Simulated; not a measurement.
# BPd: what a guessed cell relaxes into, part 2 of 4

The task: take a trial cell of BPd to zero force and stress.

DFT PBE, scalar-relativistic, plane waves, PAW. The steps go on from the part before.

## 5. Full relaxation

The end of the coarse run is made exact in the group found at a tolerance of 0.06 Å and reduced to its primitive cell.

Contents of input.yaml:

```yaml
crystal:
  lattice:
    - [2.7765486295, 0.0, 0.0]
    - [0.0, 2.7765486295, 0.0]
    - [0.0, 0.0, 2.7765486295]
  atoms:
    - { symbol: B, position: [0.5, 0.5, 0.5] }
    - { symbol: Pd, position: [0.0, 0.0, 0.0] }
basis:
  ecutwfc: 420
kpoints:
  mp_grid: { grid: [20, 20, 20] }
hamiltonian:
  xc: pbe
scf:
  occupations: { method: gaussian, width: 0.1 }
output:
  forces: true
  stress: true
  eigenvalues: true
  write_density: true
  write_potential: true
  elf: true
  volumetric_format: npy
relax:
  adjacent_minimum: "off"
  f_tol: 0.01
  max_steps: 80
  cell: { stress_tol: 0.05 }
```

Launch:

```
> dft run input.yaml --threads 1 --pin off --max-ram 2048MiB --backend cpu --events-out ev --progress --plain --runs-dir out
```

The log of the run (excerpt; [...] marks lines left out):

```text
Warning: RAYON_NUM_THREADS=1 ignored (pool sized by the plan → 1); use --threads N
[...]
Pseudopotentials: kind: paw
Pseudopotential: B, paw, valence charge 3, recommended cutoff 420 eV (normal), B.paw
Pseudopotential: Pd, paw, valence charge 18, recommended cutoff 420 eV (normal), Pd.paw
Functional definition: PBE
[...]
Crystal: 2 atoms, lattice volume = 21.405 Å³
[...]
  F+E_penalty+E_count = -7127.69259055 eV   max|allowed force component| = 1.808e-31 eV/Å   (the final SCF, on the basis selected at the relaxed cell)
  cell:  # Å, volume = 21.3612 Å³
    - [2.7746530555632174, -3.209883240645393e-35, -7.222237291452136e-35]
    - [-1.6049416203226965e-35, 2.7746530555632174, 8.024708101613482e-36]
    - [-8.024708101613482e-35, 8.024708101613482e-36, 2.7746530555632174]
  atoms:
    - { symbol: B, position: [0.5, 0.5, 0.5] }
    - { symbol: Pd, position: [-1.7341042796127167e-35, -1.4450868996770174e-36, 1.4450868996768123e-36] }
```

Run time: 19 s. Hardware: 1 thread of Arm Neoverse V2, shared host; peak memory 0.37 GiB.

Relaxation path:

| step | energy from step 1 (eV/cell) | largest force component (eV/Å) | pressure (GPa) | volume (Å³) |
| --- | --- | --- | --- | --- |
| 1 | 0.0000 | 0.0000 | -0.45 | 21.41 |
| 2 | -0.0001 | 0.0000 | 0.10 | 21.35 |
| 3 | -0.0001 | 0.0000 | 0.00 | 21.36 |
| 4 | -0.0001 | 0.0000 | 0.00 | 21.36 |

Step 1 is the start. Step 4 repeats the geometry before it on a plane-wave basis chosen anew for that cell, so its energy need not be comparable with the rows above.

|  | before | after | change |
| --- | --- | --- | --- |
| a (Å) | 2.777 | 2.775 | -0.1 % |
| b (Å) | 2.777 | 2.775 | -0.1 % |
| c (Å) | 2.777 | 2.775 | -0.1 % |
| volume (Å³/atom) | 10.70 | 10.68 | -0.2 % |
| shortest distance (Å) | 2.405 | 2.403 | -0.1 % |
| space group (0.01 Å) | Pm-3m | Pm-3m | same |

Forces and stress were held to the start's 48 operations: a distortion of lower symmetry was not tested.

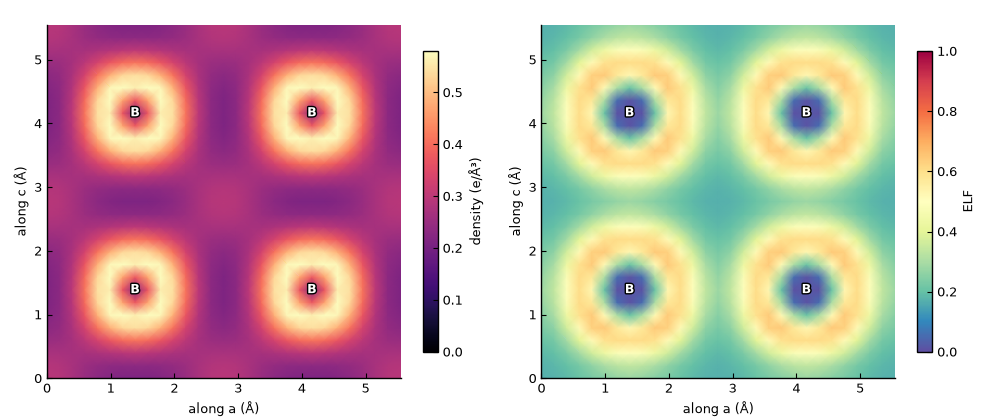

Density (left) and ELF (right) in a lattice plane of the grid's cell (edges 2.77 and 2.77 Å, at 0.500 of the third edge), which holds B. Only atoms in the plane are labelled. Both are smooth fields of the valence electrons: close to the nuclei they are not physical.

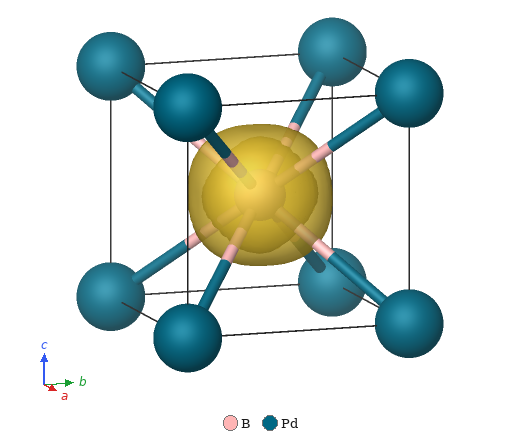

Surface of ELF = 0.60, drawn in one cell.

Outside the cores ELF peaks at 0.66 in the shell around B, 0.7 Å from B.

## 6. Changing settings: occupations.method tetrahedron, width left out

Contents of input.yaml:

```yaml
crystal:
  lattice:
    - [2.7746530556, 0.0, 0.0]
    - [0.0, 2.7746530556, 0.0]
    - [0.0, 0.0, 2.7746530556]
  atoms:
    - { symbol: B, position: [0.5, 0.5, 0.5] }
    - { symbol: Pd, position: [0.0, 0.0, 0.0] }
basis:
  ecutwfc: 420
kpoints:
  mp_grid: { grid: [20, 20, 20] }
hamiltonian:
  xc: pbe
scf:
  occupations: { method: tetrahedron }
output:
  forces: true
  eigenvalues: true
  stress: true
```

Launch:

```
> dft run input.yaml --threads 1 --pin off --max-ram 2048MiB --backend cpu --events-out ev --progress --plain --runs-dir out
```

The log of the run (excerpt; [...] marks lines left out):

```text
Warning: output.forces, output.stress, relax.cell or npt_langevin: where a Kohn–Sham band that disperses or a degenerate level is filled in part under the method tetrahedron, the forces or the stress that this run publishes need not agree with its energy (scf.occupations.method in the [...]
Warning: RAYON_NUM_THREADS=1 ignored (pool sized by the plan → 1); use --threads N
[...]
[... 3 set-up lines as earlier in the session ...]
[...]
Entropy (-TS):   -0.000001 eV (-0.000 meV/atom)
Fermi energy:    18.482813 eV
[...]
--- Forces (eV/Å), atoms counted from 1 ---
  atom   1  B      0.00000000    -0.00000000     0.00000000
  atom   2  Pd     0.00000000    -0.00000000    -0.00000000
[...]
--- Stress (GPa, compression-positive) ---
       -0.078269      -0.000000       0.000000
        0.000000      -0.078269       0.000000
        0.000000       0.000000      -0.078269
  P = ⅓ Tr σ = -0.0783 GPa (-0.783 kbar)
--- Band table (eV; the first three rows and the last of 286) ---
  k-point 0: bands = ["-67.0895", "-32.7229", "-32.7229", "-32.7229", "6.1796", "12.6042", "12.6042", "16.0336", "16.0336", "16.0336", "20.6149", "20.6149", "20.6149", "29.5025", "32.6392"]
[...]
```

Wall time 3.7 s (1 thread of Arm Neoverse V2, shared host); peak memory 0.34 GiB.

```tsv
run	ending	energy change	pressure (GPa)	gap (eV)	force (eV/Å)	cycles	time
step 5	converged	0	0.0	0.00	0.00	-	19 s
variant	converged	-0.6 meV/atom (σ→0)	-0.1	0.00	0.00	5	3.7 s
```

Changing the smearing moves the energy by -0.6 meV/atom (σ→0 values).

## 7. The kicked end on a coarse mesh

The end of the kicked run is made exact in the group found at a tolerance of 0.05 Å and reduced to its primitive cell.

Contents of input.yaml:

```yaml
crystal:
  lattice:
    - [3.0306823673, 0.0, 0.0]
    - [-0.2113002187, 5.3549824468, 0.0]
    - [-0.1657975576, -0.1657671228, 5.5759868074]
  atoms:
    - { symbol: B, position: [0.7079394107, 0.2149652367, 0.7280931305] }
    - { symbol: B, position: [0.327666532, 0.7198334887, 0.7668920948] }
    - { symbol: B, position: [0.7037048431, 0.210474435, 0.2557122612] }
    - { symbol: B, position: [0.290301477, 0.7044499078, 0.2409439786] }
    - { symbol: Pd, position: [0.7830114203, 0.5440401148, 0.5144888539] }
    - { symbol: Pd, position: [0.2226070284, 0.0318819159, 0.4901596518] }
    - { symbol: Pd, position: [0.7725651518, 0.5248655791, 0.0154167757] }
    - { symbol: Pd, position: [0.1922041367, 0.0494893219, 0.9882932535] }
basis:
  ecutwfc: 420
kpoints:
  mp_grid: { grid: [6, 4, 4] }
hamiltonian:
  xc: pbe
scf:
  occupations: { method: gaussian, width: 0.1 }
  lower_state_search: "off"
output:
  forces: true
  stress: true
  eigenvalues: true
```

Launch:

```
> dft run input.yaml --threads 1 --pin off --max-ram 2048MiB --backend cpu --events-out ev --progress --plain --runs-dir out
```

The log of the run (excerpt; [...] marks lines left out):

```text
Warning: RAYON_NUM_THREADS=1 ignored (pool sized by the plan → 1); use --threads N
[...]
[... 4 set-up lines as earlier in the session ...]
[...]
Crystal: 8 atoms, lattice volume = 90.494 Å³
[...]
  atom   5  Pd    -0.07901576     0.35476409    -0.11348238
  atom   6  Pd    -0.04858971    -0.21997073    -0.08950651
  atom   7  Pd     0.03731632    -0.03482097    -0.23099344
  atom   8  Pd     0.15405048     0.08454088     0.07470482
[...]
--- Stress (GPa, compression-positive) ---
        1.088011       1.252423       1.870769
        1.252424       1.037369       1.845759
        1.870769       1.845758      -0.194265
  P = ⅓ Tr σ = 0.6437 GPa (6.437 kbar)
--- Band table (eV; the first three rows and the last of 52) ---
[...]
```

It took 13 s on 1 thread of Arm Neoverse V2, shared host; peak memory 0.41 GiB.

The probe gives pressure 0.6 GPa, largest force 0.44 eV/Å, gap on this mesh none (metal). A cheap, loose relaxation comes first.

(Part 2 of 4 ends here.)
